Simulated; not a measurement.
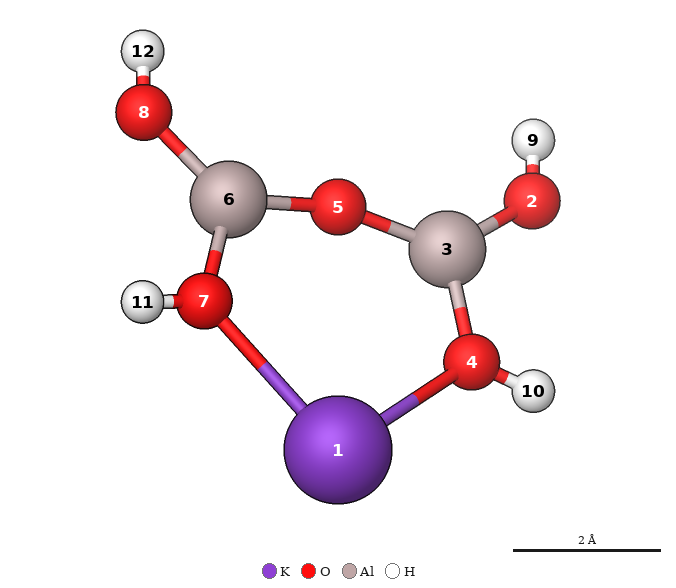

The picture comes from a calculation with the program.

The view is orthographic, and the bar gives the scale. The species has charge +1 and is a spin singlet. Geometry: a pair of rigid molecules at a changed separation.

Write Cartesian coordinates in Å in the frame of the picture: x to the right, y up, z towards the viewer, origin at the mean of the atomic positions.

```xyz
12
Al2H4KO5
K    0.00  -2.77   1.56
O    2.66   0.63  -1.77
Al   1.50  -0.03  -0.78
O    1.83  -1.57  -0.10
O    0.00   0.55  -0.31
Al  -1.50   0.65   0.43
O   -1.83  -0.74   1.39
O   -2.66   1.85   0.38
H    2.67   1.46  -2.25
H    2.67  -1.97  -0.32
H   -2.67  -0.75   1.85
H   -2.67   2.68  -0.08
```

Time and hardware: the PBE-D4/def2-TZVPPD run behind this (12 atoms in its input) took 4.3 s on one NVIDIA H100 GPU, with 2 threads (processor not recorded). The GPU was shared, so the time is rough. The program was a development build.
